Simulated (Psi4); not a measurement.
# SO$_{2}$: excited-state calculation (part 1 of 2)

- system: SO$_{2}$, SMILES O=S=O
- method: EOM-CCSD/DZVP, RHF (Psi4 1.11)

The geometry comes from this level: GFN2-xTB.

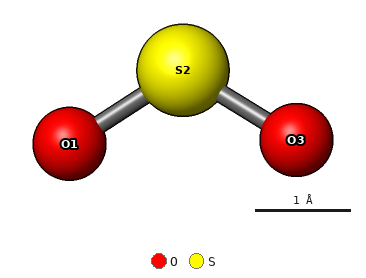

**Figure 1.** The input geometry (ball-and-stick view, seen at a tilt; atoms are numbered from 1 in the order of the input).

### The input (job.dat)
```
memory 1.6 GB

molecule system {
  O     -0.970250     0.629650    -0.459050
  S      0.280030     0.371410     0.194090
  O      0.690220    -1.001060     0.264960
  units angstrom
  symmetry c1
  no_reorient
  no_com
}

set globals {
  reference rhf
  roots_per_irrep [3]
}

energy('eom-ccsd/DZVP')
```

Hardware: 1 thread of AMD EPYC (Zen 5), 16 GiB of memory available, shared host.

Launch command:
```bash
psi4 -i job.dat -o job.out -n 1
```

### The program's output
```
Psi4 1.11 release

   => Loading Basis Set <=

    Name: DZVP
    Role: ORBITAL
    Keyword: BASIS

         ---------------------------------------------------------
                                   SCF
                              RHF Reference
                        1 Threads,   1525 MiB Core
         ---------------------------------------------------------

  ==> Geometry <==

    Molecular point group: c1
    Full point group: C1

    Geometry (in Angstrom), charge = 0, multiplicity = 1:

       Center              X                  Y                   Z               Mass
    ------------   -----------------  -----------------  -----------------  -----------------
         O           -0.970250000000     0.629650000000    -0.459050000000    15.994914619570
         S            0.280030000000     0.371410000000     0.194090000000    31.972071174400
         O            0.690220000000    -1.001060000000     0.264960000000    15.994914619570

  Running in c1 symmetry.

  Rotational constants: A =      1.66026  B =      0.35483  C =      0.29235 [cm^-1]
  Rotational constants: A =  49773.46166  B =  10637.44742  C =   8764.35382 [MHz]
  Nuclear repulsion =  108.356578885425051

  Charge       = 0
  Multiplicity = 1
  Electrons    = 32
  Nalpha       = 16
  Nbeta        = 16

  ==> Algorithm <==

  SCF Algorithm Type is PK.
  DIIS enabled.
  MOM disabled.
  Fractional occupation disabled.
  Guess Type is SAD.
  Energy threshold   = 1.00e-08
  Density threshold  = 1.00e-08
  Integral threshold = 1.00e-12

  ==> Primary Basis <==

  Basis Set: DZVP
    Blend: DZVP
    Number of shells: 20
    Number of basis functions: 46
    Number of Cartesian functions: 49
    Spherical Harmonics?: true
    Max angular momentum: 2

  ==> Integral Setup <==

  Using in-core PK algorithm.
   Calculation information:
      Number of atoms:                   3
      Number of AO shells:              20
      Number of primitives:             51
      Number of atomic orbitals:        49
      Number of basis functions:        46

      Integral cutoff                 1.00e-12
      Number of threads:                 1

  Performing in-core PK
  Using 1169642 doubles for integral storage.
  We computed 21507 shell quartets total.
  Whereas there are 22155 unique shell quartets.

  ==> DiskJK: Disk-Based J/K Matrices <==

    J tasked:                  Yes
    K tasked:                  Yes
    wK tasked:                  No
    Memory [MiB]:             1144
    Schwarz Cutoff:          1E-12

  Minimum eigenvalue in the overlap matrix is 2.5973692242E-02.
  Reciprocal condition number of the overlap matrix is 7.2166455107E-03.
    Using symmetric orthogonalization.

  ==> Pre-Iterations <==

  SCF Guess: Superposition of Atomic Densities via on-the-fly atomic UHF (no occupation information).

   -------------------------
    Irrep   Nso     Nmo
   -------------------------
     A         46      46
   -------------------------
    Total      46      46
   -------------------------

  ==> Iterations <==

                        Total Energy        Delta E     RMS |[F,P]|

   @RHF iter SAD:  -546.88482871186375   -5.46885e+02   0.00000e+00
   @RHF iter   1:  -546.99398290635486   -1.09154e-01   1.22514e-02 DIIS/ADIIS
   @RHF iter   2:  -547.05568824092347   -6.17053e-02   9.68216e-03 DIIS/ADIIS
   @RHF iter   3:  -547.13201997831266   -7.63317e-02   7.34486e-04 DIIS/ADIIS
   @RHF iter   4:  -547.13274531267894   -7.25334e-04   1.67207e-04 DIIS/ADIIS
   @RHF iter   5:  -547.13280381623622   -5.85036e-05   4.77607e-05 DIIS
   @RHF iter   6:  -547.13281198366701   -8.16743e-06   1.58055e-05 DIIS
   @RHF iter   7:  -547.13281296479897   -9.81132e-07   4.27069e-06 DIIS
   @RHF iter   8:  -547.13281299261519   -2.78162e-08   2.51193e-06 DIIS
   @RHF iter   9:  -547.13281300028871   -7.67352e-09   3.57224e-07 DIIS
   @RHF iter  10:  -547.13281300060305   -3.14344e-10   1.10781e-07 DIIS
   @RHF iter  11:  -547.13281300064557   -4.25189e-11   2.55299e-08 DIIS
   @RHF iter  12:  -547.13281300064773   -2.16005e-12   3.36977e-09 DIIS
  Energy and wave function converged.

  ==> Post-Iterations <==

    Orbital Energies [Eh]
    ---------------------

    Doubly Occupied:

       1A    -92.217353     2A    -20.604981     3A    -20.604942
       4A     -9.180341     5A     -6.874463     6A     -6.872298
       7A     -6.870369     8A     -1.515849     9A     -1.404889
      10A     -0.877167    11A     -0.703397    12A     -0.701860
      13A     -0.671848    14A     -0.541020    15A     -0.517654
      16A     -0.500822

    Virtual:

      17A      0.004277    18A      0.197203    19A      0.205224
      20A      0.365917    21A      0.427001    22A      0.542307
      23A      0.562640    24A      0.705156    25A      0.706524
      26A      0.784750    27A      0.816062    28A      0.828468
      29A      0.927811    30A      0.931928    31A      0.953847
      32A      0.961461    33A      1.313247    34A      1.484561
      35A      1.702722    36A      1.777345    37A      2.025113
      38A      2.031770    39A      2.058850    40A      2.061977
      41A      2.169312    42A      2.307824    43A      2.345551
      44A      2.518541    45A      2.797120    46A      2.906519

    Final Occupation by Irrep:
              A
    DOCC [    16 ]
    NA   [    16 ]
    NB   [    16 ]

  @RHF Final Energy:  -547.13281300064773

   => Energetics <=

    Nuclear Repulsion Energy =            108.3565788854250513
    One-Electron Energy =                -969.6602773729557612
    Two-Electron Energy =                 314.1708854868830372
    Total Energy =                       -547.1328130006477295

Computation Completed

Properties will be evaluated at   0.000000,   0.000000,   0.000000 [a0]

Properties computed using the SCF density matrix

 Multipole Moments:

 ------------------------------------------------------------------------------------
     Multipole            Electronic (a.u.)      Nuclear  (a.u.)        Total (a.u.)
 ------------------------------------------------------------------------------------

 L = 1.  Multiply by 2.5417464519 to convert [e a0] to [Debye]
 Dipole X            :         -3.6714132            4.2334401            0.5620268
 Dipole Y            :         -4.8689776            5.6149054            0.7459278
 Dipole Z            :         -2.5446167            2.9342155            0.3895988
 Magnitude           :                                                    1.0119633

 ------------------------------------------------------------------------------------

	total time  =          1 seconds =       0.02 minutes
 MINTS: Wrapper to libmints.

   Calculation information:
      Number of threads:                 1
      Number of atoms:                   3
      Number of AO shells:              20
      Number of SO shells:              20
      Number of primitives:             51
      Number of atomic orbitals:        49
      Number of basis functions:        46

      Number of irreps:                  1
      Integral cutoff                 1.00e-12
      Number of functions per irrep: [  46 ]

 OEINTS: Overlap, kinetic, potential, dipole, and quadrupole integrals
         stored in file 35.

      Computing two-electron integrals...done
      Computed 559050 non-zero two-electron integrals.
        Stored in file 33.

	Wfn Parameters:
	--------------------
	Wavefunction         = CCSD
	Number of irreps     = 1
	Number of MOs        = 46
	Number of active MOs = 46
	AO-Basis             = NONE
	Semicanonical        = false
	Reference            = RHF
	Print Level          = 1

	IRREP	# MOs	# FZDC	# DOCC	# SOCC	# VIRT	# FZVR
	-----	-----	------	------	------	------	------
	 A	   46	    0	    16	    0	    30	    0
	Transforming integrals...
	IWL integrals will be deleted.
	(OO|OO)...
	Presorting SO-basis two-electron integrals.
	Sorting File: SO Ints (nn|nn) nbuckets = 1
	Constructing frozen core operators
	Starting first half-transformation.
	Sorting half-transformed integrals.
	First half integral transformation complete.
	Starting second half-transformation.
	Two-electron integral transformation complete.
	(OO|OV)...
	Starting second half-transformation.
	Two-electron integral transformation complete.
	(OO|VV)...
	Starting second half-transformation.
	Two-electron integral transformation complete.
	(OV|OO)...
	Starting first half-transformation.
	Sorting half-transformed integrals.
	First half integral transformation complete.
	Starting second half-transformation.
	Two-electron integral transformation complete.
	(OV|OV)...
	Starting second half-transformation.
	Two-electron integral transformation complete.
	(OV|VV)...
	Starting second half-transformation.
	Two-electron integral transformation complete.
	(VV|OO)...
	Starting first half-transformation.
	Sorting half-transformed integrals.
	First half integral transformation complete.
	Starting second half-transformation.
	Two-electron integral transformation complete.
	(VV|OV)...
	Starting second half-transformation.
	Two-electron integral transformation complete.
	(VV|VV)...
	Starting second half-transformation.
	Two-electron integral transformation complete.
	Frozen core energy     =      0.00000000000000

	Size of irrep 0 of <ab|cd> integrals:      0.810 (MW) /      6.480 (MB)
	Total:                                     0.810 (MW) /      6.480 (MB)

	Size of irrep 0 of <ia|bc> integrals:      0.432 (MW) /      3.456 (MB)
	Total:                                     0.432 (MW) /      3.456 (MB)

	Size of irrep 0 of tijab amplitudes:       0.230 (MW) /      1.843 (MB)
	Total:                                     0.230 (MW) /      1.843 (MB)

	Nuclear Rep. energy          =    108.35657888542505
	SCF energy                   =   -547.13281300064773
	One-electron energy          =   -969.66027726172683
	Two-electron energy          =    314.17088537565365
	Reference energy             =   -547.13281300064818

	total time  =          0 seconds =       0.00 minutes
            **************************
            *                        *
            *        CCENERGY        *
            *                        *
            **************************

    Nuclear Rep. energy (wfn)     =  108.356578885425051
    SCF energy          (wfn)     = -547.132813000647729
    Reference energy    (file100) = -547.132813000648184

    Input parameters:
    -----------------
    Wave function   =     CCSD
    Reference wfn   =     RHF
    Brueckner       =     No
    Memory (Mbytes) =     1600.0
    Maxiter         =     50
    R_Convergence   =     1.0e-07
    E_Convergence   =     1.0e-06
    Restart         =     Yes
    DIIS            =     Yes
    AO Basis        =     NONE
    ABCD            =     NEW
    Cache Level     =     2
    Cache Type      =     LOW
    Print Level     =     1
    Num. of threads =     1
    # Amps to Print =     10
    Print MP2 Amps? =     No
    Analyze T2 Amps =     No
    Print Pair Ener =     No
    Local CC        =     No
    SCS-MP2         =     False
    SCSN-MP2        =     False
    SCS-CCSD        =     False
```

The Psi4 run behind this (3 atoms in its input) needed 11 s (wall time) on one thread of AMD EPYC 9R45 (Zen 5). The machine was shared with other jobs.
